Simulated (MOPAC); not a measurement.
**PM3 run of GaGeH5 (SMILES [GaH2][GeH3])**

What is the vertical ionisation energy of GaGeH5 at PM3? 

Program for the calculation: MOPAC 23.2.5.

1 further run of the same task is left out (set aside as unsound or not needed).

### 1 The structure to begin with

GaGeH5 has 7 atoms, charge 0, and is taken as a singlet. As SMILES, `[GaH2][GeH3]`. The shape was relaxed beforehand at PM3.

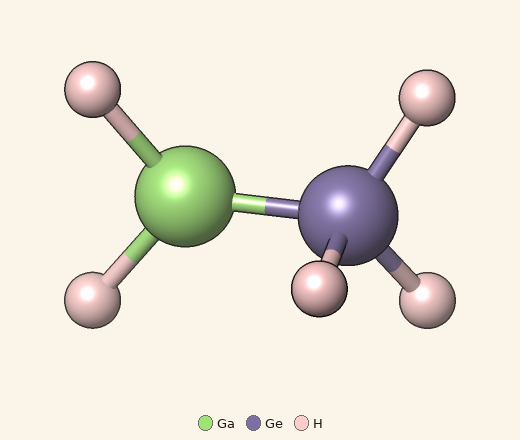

The structure, seen from a chosen angle (gallium green, germanium purple, hydrogen pink).

### 2 Vibrational wavenumbers at PM3

job.mop reads:

```
PM3 THERMO CHARGE=0 FORCE AUX(PRECISION=6) THREADS=1
PM3 frequencies

Ga -0.256021 1 -1.000327 1 0.066064 1
Ge 0.234958 1 0.679436 1 -0.131517 1
H 0.459849 1 -2.103892 1 0.992325 1
H -1.687594 1 -1.628346 1 -0.314028 1
H -0.350337 1 1.479906 1 -1.291807 1
H -0.476895 1 1.109691 1 1.201007 1
H 1.718868 1 1.024442 1 -0.039350 1
```

Started as:

```console
$ mopac job.mop
```

job.out:

```text
MOPAC v23.2.5
PM3 CALCULATION RESULTS
[...]
           Empirical Formula: H5 Ga Ge  =     7 atoms
      MOLECULAR POINT GROUP   :   Cs
[...]
 DIPOLE           X         Y         Z       TOTAL
 POINT-CHG.     3.368     0.043    -0.293     3.381
 HYBRID        -1.581     0.042    -0.274     1.605
 SUM            1.788     0.085    -0.567     1.877
          GRADIENT NORM =   0.02280
[...]
          ZERO POINT ENERGY      21.216 KCAL/MOL
[...]
 FREQUENCY           214.75         Ge2 -- H 5         +21.7% ( 85.7%)      0.1%
[...]
 FREQUENCY           263.51         Ge2 -- H 5         +38.1% (105.2%)      3.0%
[...]
 FREQUENCY          1953.89         Ge2 -- H 5         +40.2% ( 63.4%)     98.9%
[...]
 FREQUENCY          1998.61         Ge2 -- H 6         +82.0% ( 89.5%)     99.3%
[...]
 FREQUENCY          2269.34         Ga1 -- H 3         +50.0% ( 71.2%)     99.1%
[...]
 FREQUENCY          2291.54         Ga1 -- H 4         +49.9% ( 70.2%)     99.2%
[...]
   TEMP. (K)   PARTITION FUNCTION   H.O.F.    ENTHALPY  HEAT CAPACITY ENTROPY
                                   KCAL/MOL   CAL/MOLE    CAL/K/MOL  CAL/K/MOL
 298.00  VIB.     0.6133D+01                  1916.6635    13.7959    10.0359
         ROT.     0.3005D+05                   888.2803     2.9808    23.4698
         INT.     0.1843D+06                  2804.9438    16.7767    33.5058
         TRA.     0.1729D+28                  1480.4672     4.9680    40.8716
         TOT.                       62.737    4285.4109    21.7447    74.3773
 200.00  VIB.     0.2236D+01                   742.2060     9.8010     5.3098
         ROT.     0.1652D+05                   596.1613     2.9808    22.2812
[...]
           FORCE CONSTANT IN CARTESIAN COORDINATES (Millidynes/A)
    ATOM   CHEMICAL       X               Y               Z
   NUMBER   SYMBOL  FORCE CONSTANT  FORCE CONSTANT  FORCE CONSTANT
      1      Ga        6.471881        3.885863        0.515787
      2      Ge        5.246208        2.917685        2.748164
      3       H        1.111610        2.016022        0.042481
      4       H        1.111606        1.848645        0.209862
      5       H        0.607186        1.648890        0.267371
      6       H        0.196138        0.205650        2.251950
      7       H        0.607184        1.308180        0.608083
[...]
 * JOB ENDED NORMALLY *
[...]
```

It took 0.06 s on 1 thread of Arm Neoverse V1, shared host.

### 3 The doublet cation: the energy at PM3

gageh5.mop reads:

```
DISP UHF 1SCF CHARGE=1 PM3 AUX(PRECISION=6) T=10M THREADS=1
GaGeH5

Ga    -0.256021 1    -1.000327 1     0.066064 1
Ge     0.234958 1     0.679436 1    -0.131517 1
H      0.459849 1    -2.103892 1     0.992325 1
H     -1.687594 1    -1.628346 1    -0.314028 1
H     -0.350337 1     1.479906 1    -1.291807 1
H     -0.476895 1     1.109691 1     1.201007 1
H      1.718868 1     1.024442 1    -0.039350 1
```

Started as:

```console
$ mopac gageh5.mop
```

gageh5.out:

```text
MOPAC v23.2.5
PM3 CALCULATION RESULTS
[...]
           Empirical Formula: H5 Ga Ge  =     7 atoms
      MOLECULAR POINT GROUP   :   Cs
[...]
     SCF FIELD WAS ACHIEVED
[...]
                              SUM =        300.68057 KCAL/MOL = FINAL HEAT OF FORMATION
          TOTAL ENERGY            =       -211.68537 EV
          ELECTRONIC ENERGY       =       -513.67611 EV
          CORE-CORE REPULSION     =        301.99075 EV
          COSMO AREA              =        102.45 SQUARE ANGSTROMS
          COSMO VOLUME            =         89.28 CUBIC ANGSTROMS
          IONIZATION POTENTIAL    =         15.357839 EV
          ALPHA SOMO LUMO (EV)    =        -16.371 -8.594
          BETA  SOMO LUMO (EV)    =        -15.358 -9.955
          NO. OF ALPHA ELECTRONS  =          6
          NO. OF BETA  ELECTRONS  =          5
          MOLECULAR WEIGHT        =        147.3645         POINT GROUP:  Cs
[...]
                             CARTESIAN COORDINATES
   1   Ga       -0.256021000    -1.000327000     0.066064000
   2   Ge        0.234958000     0.679436000    -0.131517000
   3    H        0.459849000    -2.103892000     0.992325000
   4    H       -1.687594000    -1.628346000    -0.314028000
   5    H       -0.350337000     1.479906000    -1.291807000
   6    H       -0.476895000     1.109691000     1.201007000
   7    H        1.718868000     1.024442000    -0.039350000
           Empirical Formula: H5 Ga Ge  =     7 atoms
      MOLECULAR POINT GROUP   :   Cs
[...]
              NET ATOMIC CHARGES AND DIPOLE CONTRIBUTIONS
  ATOM NO.   TYPE          CHARGE      No. of ELECS.   s-Pop       p-Pop
    1         Ga           0.113270        2.8867     1.25368     1.63305
    2         Ge           0.613665        3.3863     0.58254     2.80379
    3          H           0.072495        0.9275     0.92750
    4          H           0.072640        0.9274     0.92736
    5          H           0.051214        0.9488     0.94879
    6          H           0.025436        0.9746     0.97456
    7          H           0.051279        0.9487     0.94872
 DIPOLE           X         Y         Z       TOTAL
 POINT-CHG.     0.441     1.580    -0.153     1.647
 HYBRID        -0.400    -1.004     0.294     1.120
 SUM            0.041     0.575     0.140     0.593
[...]
                    (S**2)  =    0.932083
[...]
 * JOB ENDED NORMALLY *
[...]
```

Run time: 0.02 s. Hardware: 1 thread of Arm Neoverse V1, shared host.

### 4 What came out

Level: PM3.

| quantity | value |
| --- | --- |
| run 2, PM3: heat of formation | 62.7 kcal/mol |
| run 2, PM3: lowest harmonic wavenumber | 215 cm⁻¹ |
| run 2, PM3: highest harmonic wavenumber | 2292 cm⁻¹ |
| run 2, PM3: zero-point energy | 88.8 kJ/mol |
| doublet cation: total energy | -7.77929 Eh |
| doublet cation: HOMO energy (over α and β) | -15.36 eV |
| doublet cation: LUMO energy (over α and β) | -9.96 eV |
| doublet cation: heat of formation | 300.7 kcal/mol |
| doublet cation: ⟨S²⟩ | 0.932 |
| vertical ionisation energy (to the doublet cation) | 10.318 eV |

Removing an electron at fixed nuclei costs 10.32 eV (238 kcal/mol). All 15 modes (run 2, PM3) are real, so the shape is a minimum at this level. ⟨S²⟩ (doublet cation) is 0.93 where a pure doublet has 0.75: the reference is spin-contaminated.
